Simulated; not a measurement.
## Molecular dynamics, with input and output: BH$_{3}$O$_{3}$ (part 1 of 2)

- system: BH$_{3}$O$_{3}$
- method: RKS PBE0-D4/def2-SVP

It belongs to a series of runs on one base structure; here: dynamics from the start. Figures and captions count atoms from 1; the log counts them from 0 in places.

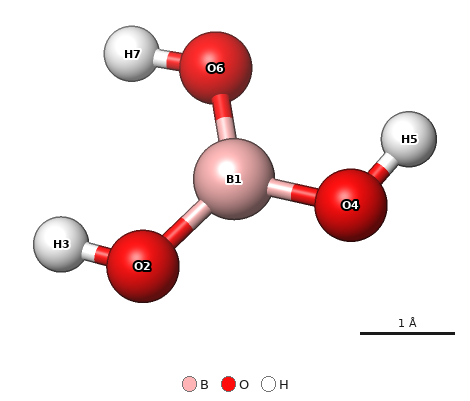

*The starting structure (ball-and-stick view, seen at a tilt; atoms are numbered from 1 in the order of the input).*

### Summary

- outcome: finished
- mean temperature over the second half: 1113 K
- trajectory: 150 steps, 75 fs
- ensemble: nvt_nose_hoover
- temperature in the input: 2000.0 K
- time step: 0.5 fs
- potential energy (last step): −6857.3610 eV
- mean-field energy (last step): −6857.2910 eV
- largest force (length of the vector) (last step): 3.593 eV/Å
- hardware: 1 thread of Arm Neoverse V1, 24 GiB of memory available, shared host
- wall time: 4.4 min
- peak memory: 0.12 GiB

### Remarks

So short a trajectory is not equilibrated. The temperature stays far from the 2000 K of the thermostat over the second half: the run isn't equilibrated.

### Input
```yaml
crystal:
  periodic: [false, false, false]
  atoms:
    - { symbol: B, position_ang: [0.068619, -0.271998, 0.099964] }
    - { symbol: O, position_ang: [-0.096502, -0.031358, 1.433807] }
    - { symbol: H, position_ang: [-1.007215, -0.026673, 1.733421] }
    - { symbol: O, position_ang: [1.34213, -0.260055, -0.372445] }
    - { symbol: H, position_ang: [1.362056, -0.447727, -1.315066] }
    - { symbol: O, position_ang: [-0.953642, -0.520862, -0.784304] }
    - { symbol: H, position_ang: [-1.834847, -0.521325, -0.404676] }
basis:
  gaussian: { orbitals: def2-SVP }
hamiltonian:
  xc: pbe0
  dispersion: d4
md:
  timestep: 0.5
  n_steps: 150
  ensemble: nvt_nose_hoover
  temperature: 2000.0
  initial_velocities: maxwell_boltzmann
  seed: 16218
```

Launched with:
```bash
dft run input.yaml --threads 1 --pin off --max-ram 2048MiB --backend cpu --events-out ev --progress --plain --runs-dir out
```

### Log
```
Engine: dft, aarch64-unknown-linux-gnu
Functional definition: PBE0
  parameter a = 0.25
  parameter kappa = 0.804
  parameter beta = 0.06672455060314922
  exchange = (1 - a)*pbe_x(kappa = kappa, mu = beta*pi^2/3) + a*exact_x
  correlation = pbe_c(beta = beta)
750 factors; integrals over basis functions are off by at most 3.4e-4 eV
mean field evaluation 1: about -6850.1055 eV, gradient 6.8e1 eV
mean field evaluation 2: about -6845.0191 eV, gradient 8.7e1 eV
mean field evaluation 4: about -6857.8588 eV, gradient 2.1e0 eV
mean field evaluation 8: about -6857.8649 eV, gradient 1.9e-2 eV
mean field -6857.86493507 eV, -252.0218879361 hartree, gradient 1.3e-5 eV, S^2 0.000000; 0 other end points of the search recorded, 0 dependent functions left out
the calculation of the forces begins
reference -6857.86495460 eV, -252.0218886539 hartree; 16, 16 occupied and 55, 55 virtual orbitals, 750 factors
md step     0: t =     0.00 fs  T =  2000.0 K  F+E_penalty+E_count = -6857.93469300 eV  E_kin = 1.292600 eV  conserved = -6856.64209301 eV  (23 SCF iters)
these checks for a lower state are left out or cut short: starts, cluster_reference, orbital_swaps, neighbouring_geometries, increment
750 factors; integrals over basis functions are off by at most 3.3e-4 eV
mean field evaluation 16: about -6857.8157 eV, gradient 2.0e-2 eV
mean field -6857.81458609 eV, -252.0200376450 hartree, gradient 5.6e-5 eV, S^2 0.000000; 0 other end points of the search recorded, 0 dependent functions left out
the calculation of the forces begins
reference -6857.81460566 eV, -252.0200383645 hartree; 16, 16 occupied and 55, 55 virtual orbitals, 750 factors
md step     1: t =     0.50 fs  T =  1925.5 K  F+E_penalty+E_count = -6857.88436644 eV  E_kin = 1.244479 eV  conserved = -6856.63988770 eV  (24 SCF iters, 3 dispersion substeps)
[... from here on the SCF iterations and repeated set-up lines of each step are left out, up to the last step ...]
md step     2: t =     1.00 fs  T =  1738.7 K  F+E_penalty+E_count = -6857.76024277 eV  E_kin = 1.123737 eV  conserved = -6856.63650845 eV  (24 SCF iters, 3 dispersion substeps)
md step     3: t =     1.50 fs  T =  1514.9 K  F+E_penalty+E_count = -6857.61265581 eV  E_kin = 0.979103 eV  conserved = -6856.63356549 eV  (24 SCF iters, 3 dispersion substeps)
md step     4: t =     2.00 fs  T =  1323.6 K  F+E_penalty+E_count = -6857.48722276 eV  E_kin = 0.855445 eV  conserved = -6856.63180963 eV  (24 SCF iters, 3 dispersion substeps)
md step     5: t =     2.50 fs  T =  1208.0 K  F+E_penalty+E_count = -6857.41201022 eV  E_kin = 0.780706 eV  conserved = -6856.63136640 eV  (24 SCF iters, 3 dispersion substeps)
md step     6: t =     3.00 fs  T =  1180.1 K  F+E_penalty+E_count = -6857.39462513 eV  E_kin = 0.762712 eV  conserved = -6856.63201969 eV  (24 SCF iters, 3 dispersion substeps)
md step     7: t =     3.50 fs  T =  1224.9 K  F+E_penalty+E_count = -6857.42499964 eV  E_kin = 0.791657 eV  conserved = -6856.63350998 eV  (24 SCF iters, 3 dispersion substeps)
md step     8: t =     4.00 fs  T =  1306.0 K  F+E_penalty+E_count = -6857.47949518 eV  E_kin = 0.844071 eV  conserved = -6856.63567066 eV  (24 SCF iters, 3 dispersion substeps)
md step     9: t =     4.50 fs  T =  1371.6 K  F+E_penalty+E_count = -6857.52438517 eV  E_kin = 0.886494 eV  conserved = -6856.63823607 eV  (24 SCF iters, 3 dispersion substeps)
md step    10: t =     5.00 fs  T =  1364.1 K  F+E_penalty+E_count = -6857.52153338 eV  E_kin = 0.881629 eV  conserved = -6856.64036460 eV  (24 SCF iters, 3 dispersion substeps)
md step    11: t =     5.50 fs  T =  1242.7 K  F+E_penalty+E_count = -6857.44285484 eV  E_kin = 0.803160 eV  conserved = -6856.64027878 eV  (24 SCF iters, 3 dispersion substeps)
md step    12: t =     6.00 fs  T =  1023.4 K  F+E_penalty+E_count = -6857.29694367 eV  E_kin = 0.661423 eV  conserved = -6856.63622597 eV  (24 SCF iters, 3 dispersion substeps)
md step    13: t =     6.50 fs  T =   806.7 K  F+E_penalty+E_count = -6857.15043003 eV  E_kin = 0.521356 eV  conserved = -6856.62989128 eV  (24 SCF iters, 3 dispersion substeps)
md step    14: t =     7.00 fs  T =   727.5 K  F+E_penalty+E_count = -6857.09699869 eV  E_kin = 0.470169 eV  conserved = -6856.62775501 eV  (24 SCF iters, 3 dispersion substeps)
md step    15: t =     7.50 fs  T =   826.6 K  F+E_penalty+E_count = -6857.16613017 eV  E_kin = 0.534210 eV  conserved = -6856.63297212 eV  (24 SCF iters, 3 dispersion substeps)
md step    16: t =     8.00 fs  T =   995.9 K  F+E_penalty+E_count = -6857.28214827 eV  E_kin = 0.643668 eV  conserved = -6856.63969757 eV  (24 SCF iters, 3 dispersion substeps)
md step    17: t =     8.50 fs  T =  1087.0 K  F+E_penalty+E_count = -6857.34307142 eV  E_kin = 0.702519 eV  conserved = -6856.64197567 eV  (24 SCF iters, 3 dispersion substeps)
md step    18: t =     9.00 fs  T =  1035.1 K  F+E_penalty+E_count = -6857.30726827 eV  E_kin = 0.669014 eV  conserved = -6856.63990310 eV  (24 SCF iters, 3 dispersion substeps)
md step    19: t =     9.50 fs  T =   874.1 K  F+E_penalty+E_count = -6857.19928970 eV  E_kin = 0.564904 eV  conserved = -6856.63625270 eV  (23 SCF iters, 3 dispersion substeps)
md step    20: t =    10.00 fs  T =   681.9 K  F+E_penalty+E_count = -6857.07173456 eV  E_kin = 0.440689 eV  conserved = -6856.63310486 eV  (24 SCF iters, 3 dispersion substeps)
md step    21: t =    10.50 fs  T =   531.4 K  F+E_penalty+E_count = -6856.97256536 eV  E_kin = 0.343452 eV  conserved = -6856.63133417 eV  (24 SCF iters, 3 dispersion substeps)
md step    22: t =    11.00 fs  T =   465.9 K  F+E_penalty+E_count = -6856.92974834 eV  E_kin = 0.301093 eV  conserved = -6856.63102163 eV  (24 SCF iters, 3 dispersion substeps)
md step    23: t =    11.50 fs  T =   494.1 K  F+E_penalty+E_count = -6856.94866754 eV  E_kin = 0.319332 eV  conserved = -6856.63185484 eV  (24 SCF iters, 3 dispersion substeps)
md step    24: t =    12.00 fs  T =   596.6 K  F+E_penalty+E_count = -6857.01631205 eV  E_kin = 0.385556 eV  conserved = -6856.63346100 eV  (24 SCF iters, 3 dispersion substeps)
md step    25: t =    12.50 fs  T =   734.2 K  F+E_penalty+E_count = -6857.10712673 eV  E_kin = 0.474498 eV  conserved = -6856.63557641 eV  (24 SCF iters, 3 dispersion substeps)
md step    26: t =    13.00 fs  T =   856.0 K  F+E_penalty+E_count = -6857.18793724 eV  E_kin = 0.553265 eV  conserved = -6856.63792623 eV  (24 SCF iters, 3 dispersion substeps)
md step    27: t =    13.50 fs  T =   908.8 K  F+E_penalty+E_count = -6857.22361522 eV  E_kin = 0.587366 eV  conserved = -6856.63985910 eV  (24 SCF iters, 3 dispersion substeps)
md step    28: t =    14.00 fs  T =   854.9 K  F+E_penalty+E_count = -6857.18857014 eV  E_kin = 0.552547 eV  conserved = -6856.64000526 eV  (24 SCF iters, 3 dispersion substeps)
md step    29: t =    14.50 fs  T =   704.5 K  F+E_penalty+E_count = -6857.08778657 eV  E_kin = 0.455317 eV  conserved = -6856.63679470 eV  (24 SCF iters, 3 dispersion substeps)
md step    30: t =    15.00 fs  T =   542.1 K  F+E_penalty+E_count = -6856.97679835 eV  E_kin = 0.350354 eV  conserved = -6856.63105728 eV  (23 SCF iters, 3 dispersion substeps)
md step    31: t =    15.50 fs  T =   494.9 K  F+E_penalty+E_count = -6856.94311249 eV  E_kin = 0.319883 eV  conserved = -6856.62809459 eV  (23 SCF iters, 3 dispersion substeps)
md step    32: t =    16.00 fs  T =   622.4 K  F+E_penalty+E_count = -6857.02902424 eV  E_kin = 0.402234 eV  conserved = -6856.63194064 eV  (24 SCF iters, 3 dispersion substeps)
md step    33: t =    16.50 fs  T =   843.4 K  F+E_penalty+E_count = -6857.17801881 eV  E_kin = 0.545075 eV  conserved = -6856.63848430 eV  (24 SCF iters, 3 dispersion substeps)
md step    34: t =    17.00 fs  T =  1013.7 K  F+E_penalty+E_count = -6857.29069763 eV  E_kin = 0.655183 eV  conserved = -6856.64156763 eV  (24 SCF iters, 3 dispersion substeps)
md step    35: t =    17.50 fs  T =  1051.3 K  F+E_penalty+E_count = -6857.31307717 eV  E_kin = 0.679461 eV  conserved = -6856.64025704 eV  (24 SCF iters, 3 dispersion substeps)
md step    36: t =    18.00 fs  T =   970.4 K  F+E_penalty+E_count = -6857.25690101 eV  E_kin = 0.627198 eV  conserved = -6856.63693409 eV  (24 SCF iters, 3 dispersion substeps)
md step    37: t =    18.50 fs  T =   839.1 K  F+E_penalty+E_count = -6857.16831150 eV  E_kin = 0.542313 eV  conserved = -6856.63377365 eV  (24 SCF iters, 3 dispersion substeps)
md step    38: t =    19.00 fs  T =   728.6 K  F+E_penalty+E_count = -6857.09444870 eV  E_kin = 0.470881 eV  conserved = -6856.63182996 eV  (24 SCF iters, 3 dispersion substeps)
md step    39: t =    19.50 fs  T =   685.3 K  F+E_penalty+E_count = -6857.06550179 eV  E_kin = 0.442916 eV  conserved = -6856.63130130 eV  (24 SCF iters, 3 dispersion substeps)
md step    40: t =    20.00 fs  T =   723.4 K  F+E_penalty+E_count = -6857.09023561 eV  E_kin = 0.467512 eV  conserved = -6856.63190639 eV  (24 SCF iters, 3 dispersion substeps)
md step    41: t =    20.50 fs  T =   829.2 K  F+E_penalty+E_count = -6857.15948350 eV  E_kin = 0.535939 eV  conserved = -6856.63325897 eV  (24 SCF iters, 3 dispersion substeps)
md step    42: t =    21.00 fs  T =   970.4 K  F+E_penalty+E_count = -6857.25194445 eV  E_kin = 0.627181 eV  conserved = -6856.63511255 eV  (24 SCF iters, 3 dispersion substeps)
md step    43: t =    21.50 fs  T =  1102.3 K  F+E_penalty+E_count = -6857.33861383 eV  E_kin = 0.712405 eV  conserved = -6856.63730607 eV  (24 SCF iters, 3 dispersion substeps)
md step    44: t =    22.00 fs  T =  1174.5 K  F+E_penalty+E_count = -6857.38656956 eV  E_kin = 0.759086 eV  conserved = -6856.63942034 eV  (24 SCF iters, 3 dispersion substeps)
md step    45: t =    22.50 fs  T =  1144.3 K  F+E_penalty+E_count = -6857.36705169 eV  E_kin = 0.739535 eV  conserved = -6856.64032452 eV  (24 SCF iters, 3 dispersion substeps)
md step    46: t =    23.00 fs  T =  1004.3 K  F+E_penalty+E_count = -6857.27366271 eV  E_kin = 0.649053 eV  conserved = -6856.63824023 eV  (24 SCF iters, 3 dispersion substeps)
md step    47: t =    23.50 fs  T =   817.5 K  F+E_penalty+E_count = -6857.14682209 eV  E_kin = 0.528362 eV  conserved = -6856.63280432 eV  (24 SCF iters, 3 dispersion substeps)
md step    48: t =    24.00 fs  T =   710.3 K  F+E_penalty+E_count = -6857.07240265 eV  E_kin = 0.459049 eV  conserved = -6856.62831108 eV  (24 SCF iters, 3 dispersion substeps)
md step    49: t =    24.50 fs  T =   775.3 K  F+E_penalty+E_count = -6857.11595145 eV  E_kin = 0.501104 eV  conserved = -6856.63041727 eV  (24 SCF iters, 3 dispersion substeps)
md step    50: t =    25.00 fs  T =   967.4 K  F+E_penalty+E_count = -6857.24606101 eV  E_kin = 0.625255 eV  conserved = -6856.63711285 eV  (24 SCF iters, 3 dispersion substeps)
md step    51: t =    25.50 fs  T =  1142.0 K  F+E_penalty+E_count = -6857.36225198 eV  E_kin = 0.738046 eV  conserved = -6856.64142310 eV  (23 SCF iters, 3 dispersion substeps)
md step    52: t =    26.00 fs  T =  1191.5 K  F+E_penalty+E_count = -6857.39271438 eV  E_kin = 0.770094 eV  conserved = -6856.64086209 eV  (24 SCF iters, 3 dispersion substeps)
md step    53: t =    26.50 fs  T =  1111.4 K  F+E_penalty+E_count = -6857.33657913 eV  E_kin = 0.718278 eV  conserved = -6856.63757021 eV  (24 SCF iters, 3 dispersion substeps)
md step    54: t =    27.00 fs  T =   965.5 K  F+E_penalty+E_count = -6857.23796102 eV  E_kin = 0.624034 eV  conserved = -6856.63413829 eV  (24 SCF iters, 3 dispersion substeps)
md step    55: t =    27.50 fs  T =   830.1 K  F+E_penalty+E_count = -6857.14737194 eV  E_kin = 0.536514 eV  conserved = -6856.63190027 eV  (24 SCF iters, 3 dispersion substeps)
md step    56: t =    28.00 fs  T =   758.4 K  F+E_penalty+E_count = -6857.09946862 eV  E_kin = 0.490172 eV  conserved = -6856.63109053 eV  (24 SCF iters, 3 dispersion substeps)
md step    57: t =    28.50 fs  T =   771.7 K  F+E_penalty+E_count = -6857.10759824 eV  E_kin = 0.498733 eV  conserved = -6856.63139818 eV  (24 SCF iters, 3 dispersion substeps)
md step    58: t =    29.00 fs  T =   863.8 K  F+E_penalty+E_count = -6857.16740594 eV  E_kin = 0.558278 eV  conserved = -6856.63246876 eV  (24 SCF iters, 3 dispersion substeps)
md step    59: t =    29.50 fs  T =  1009.0 K  F+E_penalty+E_count = -6857.26196959 eV  E_kin = 0.652106 eV  conserved = -6856.63414853 eV  (24 SCF iters, 3 dispersion substeps)
md step    60: t =    30.00 fs  T =  1166.2 K  F+E_penalty+E_count = -6857.36468943 eV  E_kin = 0.753708 eV  conserved = -6856.63638078 eV  (24 SCF iters, 3 dispersion substeps)
md step    61: t =    30.50 fs  T =  1283.0 K  F+E_penalty+E_count = -6857.44134638 eV  E_kin = 0.829185 eV  conserved = -6856.63883496 eV  (24 SCF iters, 3 dispersion substeps)
md step    62: t =    31.00 fs  T =  1306.5 K  F+E_penalty+E_count = -6857.45677723 eV  E_kin = 0.844381 eV  conserved = -6856.64043278 eV  (24 SCF iters, 3 dispersion substeps)
md step    63: t =    31.50 fs  T =  1211.0 K  F+E_penalty+E_count = -6857.39255975 eV  E_kin = 0.782654 eV  conserved = -6856.63928362 eV  (24 SCF iters, 3 dispersion substeps)
md step    64: t =    32.00 fs  T =  1037.2 K  F+E_penalty+E_count = -6857.27415978 eV  E_kin = 0.670373 eV  conserved = -6856.63437955 eV  (24 SCF iters, 3 dispersion substeps)
md step    65: t =    32.50 fs  T =   901.5 K  F+E_penalty+E_count = -6857.18002565 eV  E_kin = 0.582623 eV  conserved = -6856.62905884 eV  (24 SCF iters, 3 dispersion substeps)
md step    66: t =    33.00 fs  T =   915.3 K  F+E_penalty+E_count = -6857.18841405 eV  E_kin = 0.591528 eV  conserved = -6856.62955577 eV  (24 SCF iters, 3 dispersion substeps)
md step    67: t =    33.50 fs  T =  1067.0 K  F+E_penalty+E_count = -6857.29162259 eV  E_kin = 0.689586 eV  conserved = -6856.63583259 eV  (24 SCF iters, 3 dispersion substeps)
md step    68: t =    34.00 fs  T =  1224.4 K  F+E_penalty+E_count = -6857.39728582 eV  E_kin = 0.791336 eV  conserved = -6856.64106516 eV  (23 SCF iters, 3 dispersion substeps)
md step    69: t =    34.50 fs  T =  1264.7 K  F+E_penalty+E_count = -6857.42226108 eV  E_kin = 0.817395 eV  conserved = -6856.64143407 eV  (24 SCF iters, 3 dispersion substeps)
md step    70: t =    35.00 fs  T =  1163.3 K  F+E_penalty+E_count = -6857.35230939 eV  E_kin = 0.751868 eV  conserved = -6856.63844240 eV  (24 SCF iters, 3 dispersion substeps)
md step    71: t =    35.50 fs  T =   976.3 K  F+E_penalty+E_count = -6857.22649492 eV  E_kin = 0.630955 eV  conserved = -6856.63481986 eV  (24 SCF iters, 3 dispersion substeps)
md step    72: t =    36.00 fs  T =   782.8 K  F+E_penalty+E_count = -6857.09773636 eV  E_kin = 0.505903 eV  conserved = -6856.63218061 eV  (24 SCF iters, 3 dispersion substeps)
md step    73: t =    36.50 fs  T =   645.0 K  F+E_penalty+E_count = -6857.00660457 eV  E_kin = 0.416875 eV  conserved = -6856.63095883 eV  (25 SCF iters, 3 dispersion substeps)
md step    74: t =    37.00 fs  T =   593.8 K  F+E_penalty+E_count = -6856.97271322 eV  E_kin = 0.383774 eV  conserved = -6856.63094851 eV  (25 SCF iters, 3 dispersion substeps)
md step    75: t =    37.50 fs  T =   630.7 K  F+E_penalty+E_count = -6856.99661123 eV  E_kin = 0.407608 eV  conserved = -6856.63179901 eV  (24 SCF iters, 3 dispersion substeps)
md step    76: t =    38.00 fs  T =   735.2 K  F+E_penalty+E_count = -6857.06477883 eV  E_kin = 0.475188 eV  conserved = -6856.63328029 eV  (24 SCF iters, 3 dispersion substeps)
md step    77: t =    38.50 fs  T =   871.3 K  F+E_penalty+E_count = -6857.15358669 eV  E_kin = 0.563092 eV  conserved = -6856.63525376 eV  (24 SCF iters, 3 dispersion substeps)
md step    78: t =    39.00 fs  T =   991.8 K  F+E_penalty+E_count = -6857.23241022 eV  E_kin = 0.640985 eV  conserved = -6856.63744251 eV  (24 SCF iters, 3 dispersion substeps)
md step    79: t =    39.50 fs  T =  1048.1 K  F+E_penalty+E_count = -6857.26914380 eV  E_kin = 0.677407 eV  conserved = -6856.63915199 eV  (24 SCF iters, 3 dispersion substeps)
md step    80: t =    40.00 fs  T =  1008.4 K  F+E_penalty+E_count = -6857.24197723 eV  E_kin = 0.651699 eV  conserved = -6856.63912042 eV  (24 SCF iters, 3 dispersion substeps)
md step    81: t =    40.50 fs  T =   886.1 K  F+E_penalty+E_count = -6857.15855881 eV  E_kin = 0.572677 eV  conserved = -6856.63605555 eV  (24 SCF iters, 3 dispersion substeps)
md step    82: t =    41.00 fs  T =   762.0 K  F+E_penalty+E_count = -6857.07199313 eV  E_kin = 0.492451 eV  conserved = -6856.63089073 eV  (24 SCF iters, 3 dispersion substeps)
md step    83: t =    41.50 fs  T =   750.4 K  F+E_penalty+E_count = -6857.06110904 eV  E_kin = 0.485004 eV  conserved = -6856.62854922 eV  (24 SCF iters, 3 dispersion substeps)
md step    84: t =    42.00 fs  T =   897.3 K  F+E_penalty+E_count = -6857.15883938 eV  E_kin = 0.579922 eV  conserved = -6856.63257403 eV  (24 SCF iters, 3 dispersion substeps)
md step    85: t =    42.50 fs  T =  1117.2 K  F+E_penalty+E_count = -6857.30569967 eV  E_kin = 0.722035 eV  conserved = -6856.63882377 eV  (23 SCF iters, 3 dispersion substeps)
md step    86: t =    43.00 fs  T =  1271.9 K  F+E_penalty+E_count = -6857.40651585 eV  E_kin = 0.822041 eV  conserved = -6856.64143549 eV  (24 SCF iters, 3 dispersion substeps)
md step    87: t =    43.50 fs  T =  1289.9 K  F+E_penalty+E_count = -6857.41451569 eV  E_kin = 0.833682 eV  conserved = -6856.63974436 eV  (24 SCF iters, 3 dispersion substeps)
md step    88: t =    44.00 fs  T =  1194.3 K  F+E_penalty+E_count = -6857.34733774 eV  E_kin = 0.771848 eV  conserved = -6856.63630985 eV  (24 SCF iters, 3 dispersion substeps)
md step    89: t =    44.50 fs  T =  1055.4 K  F+E_penalty+E_count = -6857.25289806 eV  E_kin = 0.682121 eV  conserved = -6856.63334336 eV  (24 SCF iters, 3 dispersion substeps)
md step    90: t =    45.00 fs  T =   940.6 K  F+E_penalty+E_count = -6857.17550165 eV  E_kin = 0.607898 eV  conserved = -6856.63173786 eV  (24 SCF iters, 3 dispersion substeps)
md step    91: t =    45.50 fs  T =   888.9 K  F+E_penalty+E_count = -6857.14032637 eV  E_kin = 0.574470 eV  conserved = -6856.63144544 eV  (24 SCF iters, 3 dispersion substeps)
md step    92: t =    46.00 fs  T =   909.2 K  F+E_penalty+E_count = -6857.15261389 eV  E_kin = 0.587603 eV  conserved = -6856.63204816 eV  (24 SCF iters, 3 dispersion substeps)
md step    93: t =    46.50 fs  T =   988.4 K  F+E_penalty+E_count = -6857.20336439 eV  E_kin = 0.638803 eV  conserved = -6856.63314694 eV  (24 SCF iters, 3 dispersion substeps)
md step    94: t =    47.00 fs  T =  1100.6 K  F+E_penalty+E_count = -6857.27551942 eV  E_kin = 0.711350 eV  conserved = -6856.63447889 eV  (24 SCF iters, 3 dispersion substeps)
md step    95: t =    47.50 fs  T =  1214.4 K  F+E_penalty+E_count = -6857.34848865 eV  E_kin = 0.784846 eV  conserved = -6856.63588290 eV  (24 SCF iters, 3 dispersion substeps)
md step    96: t =    48.00 fs  T =  1297.1 K  F+E_penalty+E_count = -6857.40120888 eV  E_kin = 0.838311 eV  conserved = -6856.63725323 eV  (23 SCF iters, 3 dispersion substeps)
md step    97: t =    48.50 fs  T =  1319.7 K  F+E_penalty+E_count = -6857.41463448 eV  E_kin = 0.852936 eV  conserved = -6856.63827562 eV  (24 SCF iters, 3 dispersion substeps)
md step    98: t =    49.00 fs  T =  1267.0 K  F+E_penalty+E_count = -6857.37785173 eV  E_kin = 0.818837 eV  conserved = -6856.63780628 eV  (24 SCF iters, 3 dispersion substeps)
md step    99: t =    49.50 fs  T =  1162.5 K  F+E_penalty+E_count = -6857.30492365 eV  E_kin = 0.751334 eV  conserved = -6856.63447926 eV  (24 SCF iters, 3 dispersion substeps)
md step   100: t =    50.00 fs  T =  1086.7 K  F+E_penalty+E_count = -6857.24971434 eV  E_kin = 0.702318 eV  conserved = -6856.63024718 eV  (24 SCF iters, 3 dispersion substeps)
md step   101: t =    50.50 fs  T =  1124.7 K  F+E_penalty+E_count = -6857.27271648 eV  E_kin = 0.726926 eV  conserved = -6856.63058957 eV  (24 SCF iters, 3 dispersion substeps)
md step   102: t =    51.00 fs  T =  1265.9 K  F+E_penalty+E_count = -6857.36722404 eV  E_kin = 0.818173 eV  conserved = -6856.63597664 eV  (23 SCF iters, 3 dispersion substeps)
md step   103: t =    51.50 fs  T =  1398.3 K  F+E_penalty+E_count = -6857.45468785 eV  E_kin = 0.903734 eV  conserved = -6856.64026839 eV  (23 SCF iters, 3 dispersion substeps)
```
